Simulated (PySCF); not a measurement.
## C$_{3}$H$_{7}$NOSi: NMR shielding calculation

System: C$_{3}$H$_{7}$NOSi.
Method: GIAO B97-2/pcSseg-1 NMR shielding, non-relativistic, gas phase (PySCF 2.14.0).

The geometry comes from this level: GFN2-xTB. It belongs to a series of runs on one base structure; here: B97-2/pcSseg-1; aux def2-universal-jkfit. Figures and captions count atoms from 1; the log counts them from 0 in places.

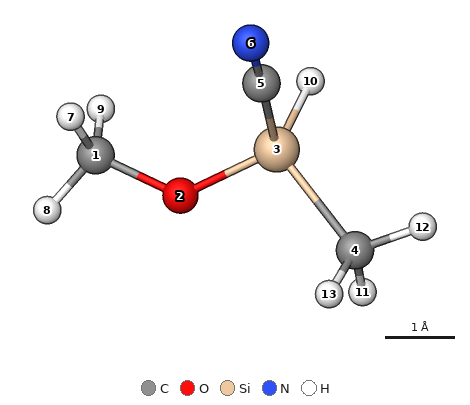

Figure 1. The structure as given in the input (ball-and-stick view, seen at a tilt; atoms are numbered from 1 in the order of the input). Bond lengths as drawn: C–H 1.08 to 1.09 Å, C–N 1.15 Å, C–O 1.40 Å, C–Si 1.88 to 1.89 Å, H–Si 1.47 Å and O–Si 1.62 Å.

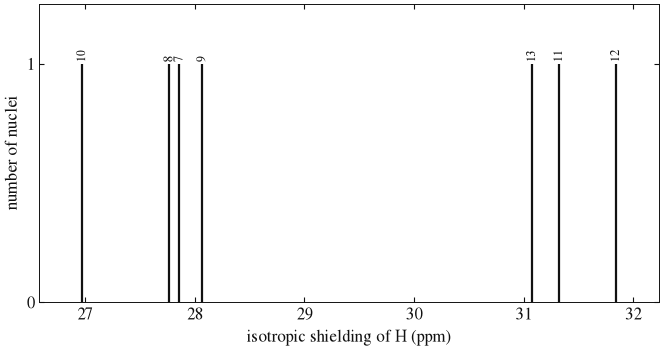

Figure 2. Isotropic shieldings of the hydrogen nuclei in this fixed geometry, labelled by atom number; shielding grows to the right, so chemical shift grows to the left. The least shielded is H10 (27.0 ppm), the most shielded H12 (31.8 ppm).

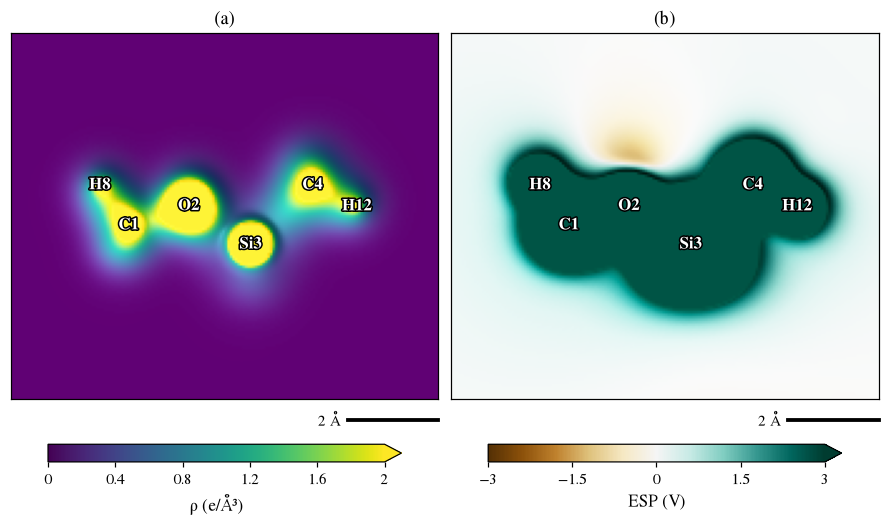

Figure 3. (a) total electron density; (b) electrostatic potential on the plane of atoms Si3, C4 and H12. The section cuts through C, O, Si and H sites. C–O (1.40 Å): ρ at the midpoint is about 2.1 e/Å³, with its minimum of 1.7 e/Å³ about 0.5 Å from C. Si–O (1.62 Å): ρ is about 1.2 e/Å³ halfway. C–Si (1.89 Å): ρ at the midpoint is about 0.96 e/Å³.

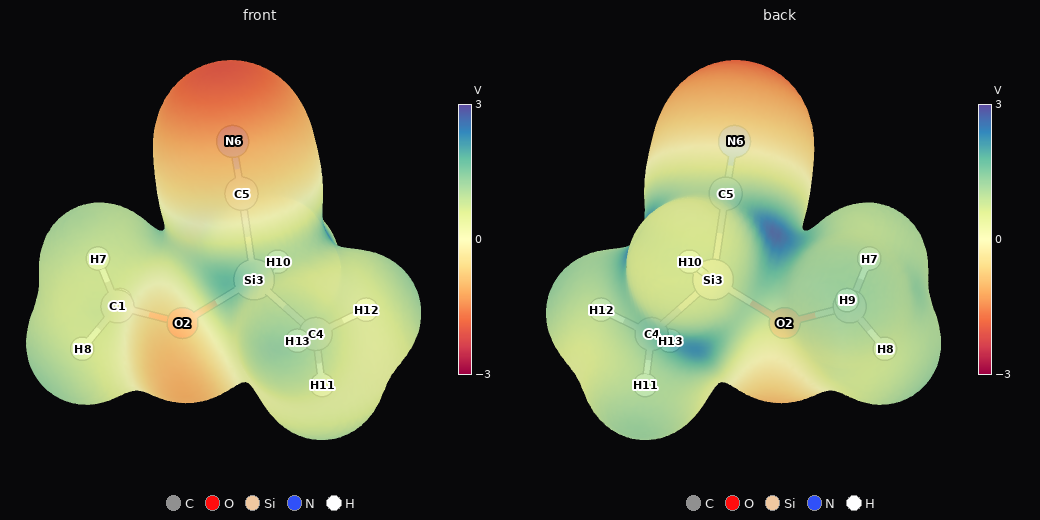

Figure 4. The electrostatic potential painted on the density surface at 0.004 e/bohr³, seen at a tilt and from behind; red is negative and blue positive. Its dipole moment is 3.43 D.

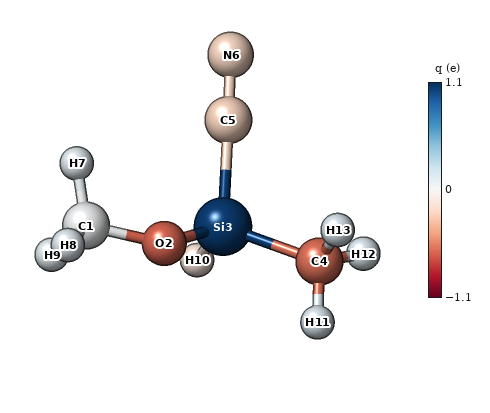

Figure 5. Mulliken charges, as the colour of each atom (ball-and-stick view, seen at a tilt; atoms are numbered from 1 in the order of the input; Mulliken charges depend strongly on the basis). By element: C −0.60 to +0.02, O −0.64, Si +1.04, N −0.21 and H −0.11 to +0.15 e.

These pictures come from the run below.

**Input**
```
{"job": {"kind": "nmr", "xc": "B97-2", "basis": "pcSseg-1", "pop": true, "scf": {"aux": "def2-universal-jkfit"}}, "charge": 0, "multiplicity": 1}
C      2.179722    -0.322121     0.176904
O      0.832033    -0.436546    -0.173673
Si    -0.504790    -0.126113     0.684946
C     -1.915284    -0.396522    -0.537128
C     -0.509414     1.666569     1.250461
N     -0.490340     2.760138     1.591647
H      2.418645     0.702330     0.470827
H      2.775378    -0.595785    -0.694347
H      2.421569    -0.990596     1.006192
H     -0.582028    -0.901903     1.928588
H     -1.910128    -1.410607    -0.923609
H     -2.871012    -0.230075    -0.051453
H     -1.848739     0.281716    -1.382858
```

The first line tells a small driver script what to run in PySCF; the rest is the geometry in Å.

Run as:
```bash
OMP_NUM_THREADS=1 python <driver script> task.json out
```

**What the program printed**
```
final grid: 105360 points
cycle   1  E = -537.7987081526  dE =  5.453e-01  |g| = 7.712e-01  |ddm| = 3.180e+00
cycle   2  E = -537.5423938360  dE =  2.563e-01  |g| = 1.362e+00  |ddm| = 1.678e+00
cycle   3  E = -537.9071407098  dE = -3.647e-01  |g| = 2.166e-01  |ddm| = 1.197e+00
cycle   4  E = -537.9157322242  dE = -8.592e-03  |g| = 9.747e-02  |ddm| = 1.641e-01
cycle   5  E = -537.9176086788  dE = -1.876e-03  |g| = 2.905e-02  |ddm| = 7.422e-02
cycle   6  E = -537.9177888583  dE = -1.802e-04  |g| = 4.479e-03  |ddm| = 2.293e-02
cycle   7  E = -537.9177937650  dE = -4.907e-06  |g| = 1.197e-03  |ddm| = 4.571e-03
cycle   8  E = -537.9177941211  dE = -3.560e-07  |g| = 1.768e-04  |ddm| = 1.148e-03
cycle   9  E = -537.9177941284  dE = -7.372e-09  |g| = 4.656e-05  |ddm| = 2.093e-04
cycle  10  E = -537.9177941289  dE = -4.449e-10  |g| = 1.539e-05  |ddm| = 4.370e-05
converged SCF energy = -537.9177941289

GIAO shielding tensors (ppm)
atom      isotropic    diamagn.    paramagn.     s11        s22        s33       span
  0 C      132.304     241.898    -109.595    105.937    107.049    183.926     77.989
  1 O      322.670     399.700     -77.030    284.886    332.537    350.588     65.702
  2 Si     392.846     881.052    -488.206    317.506    399.548    461.483    143.977
  3 C      186.576     254.479     -67.903    175.738    189.531    194.460     18.722
  4 C       63.504     264.520    -201.016    -50.124    -47.292    287.928    338.052
  5 N      -82.505     338.356    -420.861   -279.506   -263.673    295.663    575.170
  6 H       27.860      29.188      -1.328     23.588     26.296     33.695     10.107
  7 H       27.767      28.149      -0.382     23.421     25.595     34.286     10.865
  8 H       28.067      28.137      -0.070     24.124     25.634     34.441     10.317
  9 H       26.972      29.121      -2.149     24.333     24.760     31.822      7.489
 10 H       31.320      30.818       0.502     27.011     28.737     38.213     11.201
 11 H       31.841      29.109       2.731     27.665     28.750     39.108     11.443
 12 H       31.075      31.772      -0.697     27.184     28.837     37.205     10.020
```

**Results in brief**

- outcome: converged
- total energy: −537.917794 hartree
- HOMO: −8.50 eV
- LUMO: −0.54 eV
- dipole moment: 3.43 D
- isotropic shielding, C: 63.5 to 186.6 ppm
- isotropic shielding, O: 322.7 ppm
- isotropic shielding, Si: 392.8 ppm
- isotropic shielding, N: −82.5 ppm
- isotropic shielding, H: 27.0 to 31.8 ppm
- hardware: 1 CPU thread, shared host
- wall time: 16 s
- peak memory: 0.64 GiB

Settings chosen away from the usual ones: B97-2/pcSseg-1; aux def2-universal-jkfit.

Hardware used: one thread of Arm Neoverse V2. The machine was shared with other jobs.
